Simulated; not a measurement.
## 2H-ZrCl2 under alpha-Al2S3 ferroelectric layer, AA: dipole of the cell against applied field, fitted and tested on a withheld row

System: 2H-ZrCl2 under alpha-Al2S3 ferroelectric layer, AA, 2 Cl, 1 Zr, 3 S and 2 Al in the cell. Cell as run: a = 3.487, b = 3.487, c = 30.342 Å, angles 90.0, 90.0, 120.0°, 8 atoms. From the study “Stack of 2H-ZrCl2 under alpha-Al2S3 ferroelectric layer, unshifted in a perpendicular field”.

Method: plane-wave DFT, PBE-D3(BJ), built-in PAW; response to a field along the normal, atoms held. The program's warnings: xc potential rough in thin density. Semilocal functionals give gaps that are too small, and excitons are not included. The field series itself is without spin-orbit coupling.

The table, with one value held back:

| applied field (V/Å) | dipole of the cell (e·Å) |
| --- | --- |
| -0.3 | -0.3438 |
| -0.1 | -0.2042 |
| 0 | ? |
| 0.1 | -0.0647 |
| 0.5 | 0.2156 |

Q: Fit the rows given and predict the dipole of the cell at applied field = 0 V/Å.

**Law.** In a weak field the induced dipole is proportional to the field, so the points should lie on a straight line whose intercept is the permanent dipole. In symbols, p = c0 + c1 F, with dipole of the cell in e·Å.

**Fit.** Least squares on 4 rows: the means are 0.05 for F and -0.099275 for the value; the sums about the means are Sxx = 0.35 and Sxy = 0.244745. So c1 = Sxy/Sxx = 0.699271 and c0 = -0.099275 − c1 × 0.05 = -0.134239.

| applied field (V/Å) | computed | fit | computed − fit |
| --- | --- | --- | --- |
| -0.3 | -0.3438 | -0.34402 | 0.00022 |
| -0.1 | -0.2042 | -0.20417 | -0.00003 |
| 0.1 | -0.0647 | -0.06431 | -0.00039 |
| 0.5 | 0.2156 | 0.21540 | 0.00020 |

The slope, 0.699 e Å²/V, is the response of the cell; times 14.40 eV Å it is a polarisability volume α of 10.1 Å³. Over the cell's area of 10.53 Å², 4πα/A = 12 Å, which in a slab model is d (1 − 1/ε).

**Prediction.** At applied field = 0 V/Å the law predicts -0.13424 e·Å. The computed value is -0.1344 e·Å, 0.00016 below the prediction (0.1 % of it). The row lies between fitted rows, so this is an interpolation. The miss is smaller than the rms residual of the fit, 0.00025.

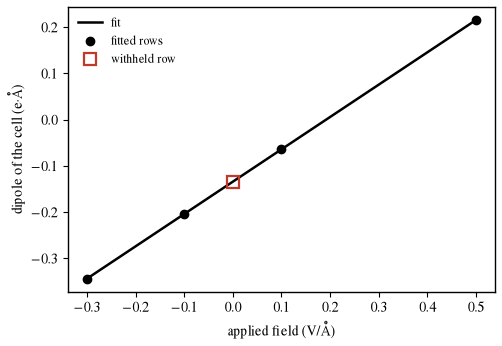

The rows, the fitted law and the withheld row.

Measured cost of this study's runs, whether or not they are used above (PBE-D3(BJ), ZrAl2S3Cl2, 8 atoms, k-mesh 18×18×1, cutoff 420 eV), all on 4 threads of Arm Neoverse V1, shared host:

| run | runs | wall time |
| --- | --- | --- |
| SCF, bands and DOS | 2 | 37 to 38 s each |
| SCF and bands | 3 | 23 to 24 s each |

[Hosts, paths, dates, database ids (printed as entryN), source tags and the programs' standing remarks are cut or masked in the printed files.]

[Maps of the electrostatic potential energy from the program leave out the sawtooth potential of an applied field or a dipole correction, so their vacuum need not be flat; planar profiles and work functions include it.]
